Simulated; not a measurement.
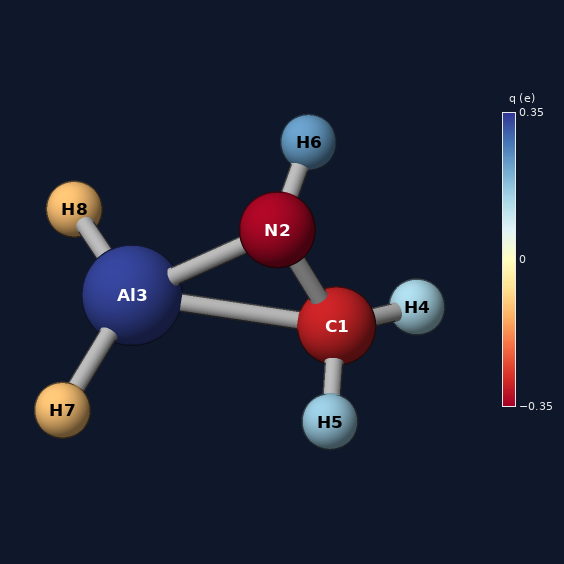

Atoms are coloured by their Mulliken charges. The species is neutral and a spin doublet. The geometry was computed by an optimisation with PBE0-D4/def2-TZVP. No frequency run is at hand to confirm it as a minimum. Level of theory: UKS PBE0-D4/def2-TZVP.

Question: Which atom carries the highest charge (most positive or least negative)?

Answer: Al3 (0.33 e).

Question: And the lowest?

Answer: N2 (−0.34 e).

Give the Mulliken charges atom by atom.

| atom | value (e) |
| --- | --- |
| C1 | −0.30 |
| N2 | −0.34 |
| Al3 | 0.33 |
| H4 | 0.14 |
| H5 | 0.16 |
| H6 | 0.23 |
| H7 | −0.11 |
| H8 | −0.11 |

Mulliken values depend strongly on the basis set and can even reverse the polarity of a bond.

The PBE0-D4/def2-TZVP relaxation behind this (8 atoms in its input) took 37 s of wall time on 2 threads of Arm Neoverse V1. The host was shared, so the time is rough. The program was a development build.
